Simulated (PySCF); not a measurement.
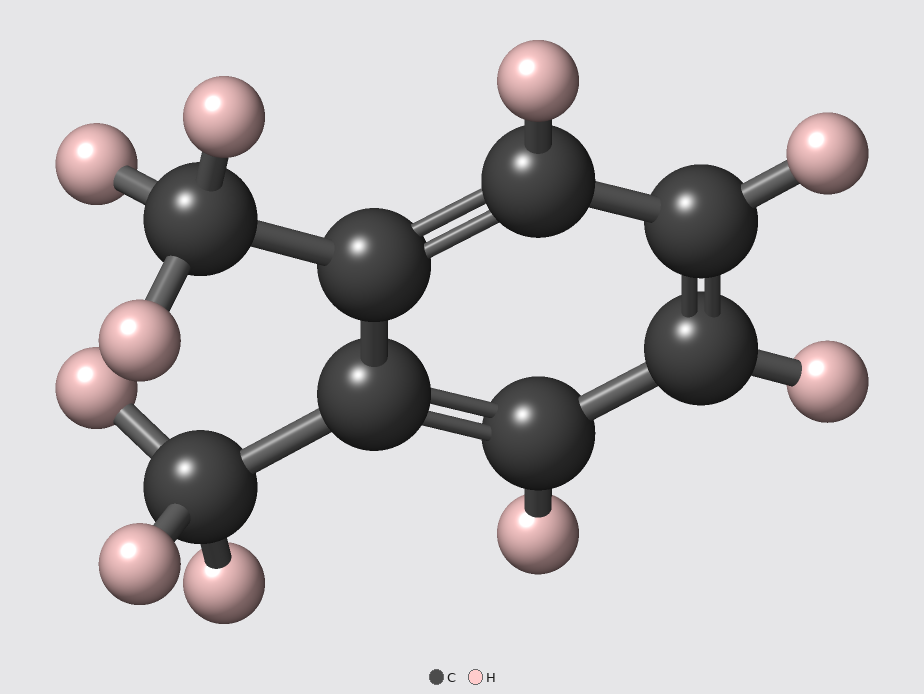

Figure drawn from computed geometries.

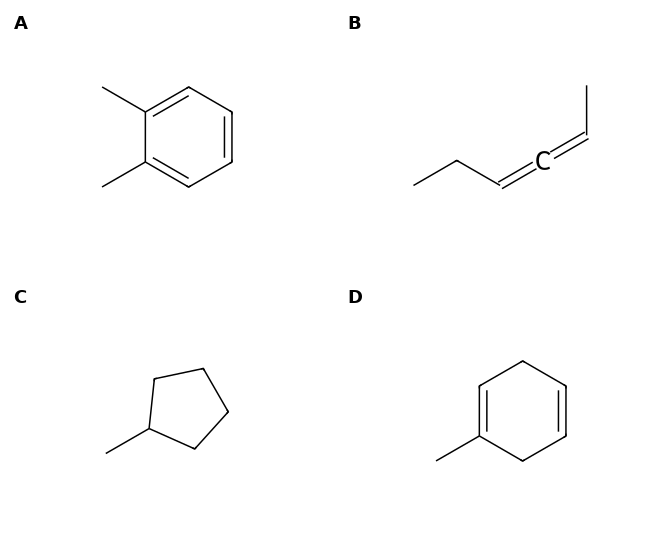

### The first picture shows one of the molecules drawn in the second. Which?

A, `Cc1ccccc1C`.

Time and hardware: 4 timed runs behind this (inputs of 16 to 18 atoms) took 22 s to 1.7 min of wall time each, on one thread (processor not recorded).
